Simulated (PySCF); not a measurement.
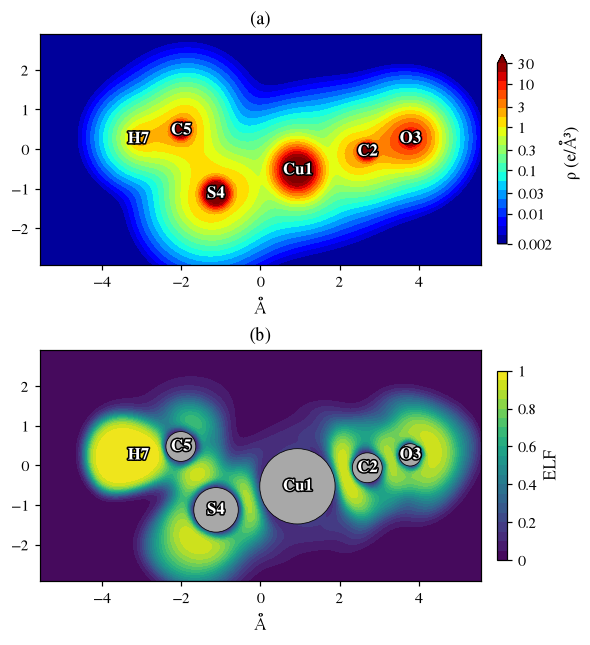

C₂H₃CuOS (Cu(CO)(SMe)). (a) electron density; (b) electron localisation function on the plane of atoms Cu1, S4 and C5. Grey discs cover the atomic cores in the ELF map.

Geometry: PBE0-D3(BJ)/def2-SVP.

All numbers below come from PySCF, wB97X-D/def2-SVPD, SCF density, gas phase.

| atom | x (Å) | y (Å) | z (Å) |
| --- | --- | --- | --- |
| Cu | 0.4295 | -0.9563 | 0.9644 |
| C | 0.4259 | -1.0211 | 2.7877 |
| O | 0.4100 | -1.0275 | 3.9188 |
| S | 0.4514 | -0.9236 | -1.1741 |
| C | -0.2810 | 0.7064 | -1.5645 |
| H | -1.2997 | 0.8109 | -1.1644 |
| H | -0.3355 | 0.7897 | -2.6595 |
| H | 0.3376 | 1.5359 | -1.1921 |

Q: Read the bonding off the picture.

A:
- The section cuts through Cu, C, O, S and H sites.
- C–O (1.13 Å): ρ is about 4 e/Å³ halfway; the ELF peaks at about 0.90 between the atoms (a multiple bond).
- C–Cu (1.82 Å): ρ at the midpoint is about 0.85 e/Å³; the ELF peaks at about 0.95 in the valence shell of C, 0.6 Å from its nucleus, and is about 0.20 at the midpoint.
- C–S (1.83 Å): ρ is about 1.2 e/Å³ halfway; the ELF peaks at about 0.90 between the atoms; a covalent bond.
- Cu–S (2.14 Å): ρ is about 0.69 e/Å³ halfway; the ELF peaks at about 0.85 in the valence shell of S, 0.9 Å from its nucleus, and is about 0.55 at the midpoint.
- C–H (1.10 Å): ρ is about 1.9 e/Å³ halfway; the ELF climbs to about 1 towards the hydrogen, as it does in any bond to H: an ordinary covalent bond to hydrogen.
- The ELF also peaks beside O3, away from the bonds: lone-pair regions.

The TDDFT wB97X-D/def2-SVPD run behind this (8 atoms in its input) needed 66 s of wall time on one thread of AMD EPYC, with a peak memory of 0.65 GiB. The host was shared, so the time is rough.
